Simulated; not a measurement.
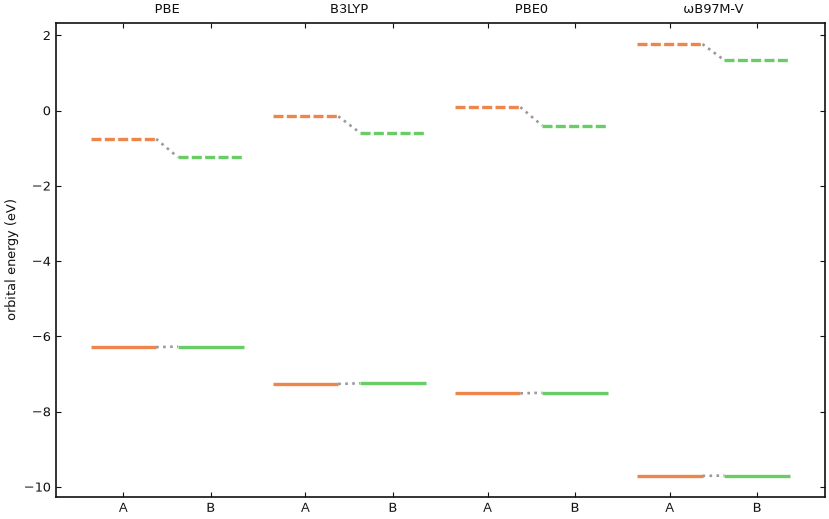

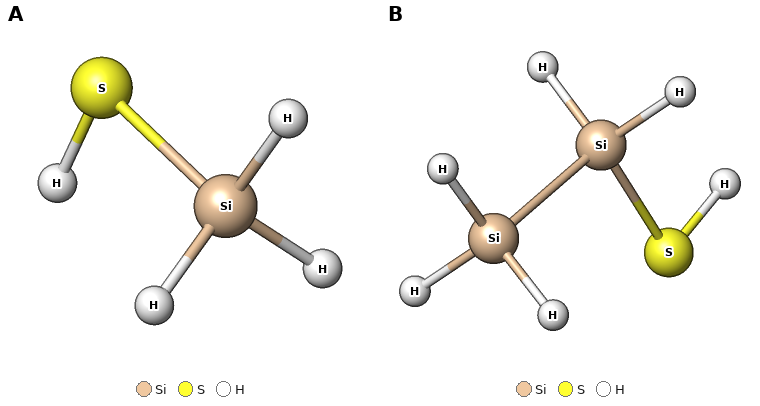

One change: A, SiH₄S (SMILES [SiH3]S), becomes B, Si₂H₆S (SMILES [SiH3][SiH2]S). H on Si is replaced by SiH₃. HOMO (solid) and LUMO (dashed) computed in def2-TZVPP at PBE0-D4/def2-TZVP geometries, both minima by their frequencies, gas phase. Empty levels above zero depend strongly on the basis.

### What does the change do to HOMO and LUMO?

PBE: the HOMO hardly moves, the LUMO falls by 0.49 eV, and the separation goes from 5.53 to 5.03 eV. B3LYP: the HOMO rises by 0.02 eV, the LUMO falls by 0.44 eV, and the separation goes from 7.11 to 6.66 eV. PBE0: the HOMO rises by 0.02 eV, the LUMO falls by 0.49 eV, and the separation goes from 7.60 to 7.10 eV. ωB97M-V: the HOMO hardly moves, the LUMO falls by 0.43 eV, and the separation goes from 11.47 to 11.04 eV.

### Do the functionals agree on the effect?

They agree on the direction for both levels; the HOMO shift lies between 0.01 and 0.02 eV and the LUMO shift between −0.49 and −0.43 eV, while the separations themselves differ by up to 6.0 eV between functionals.
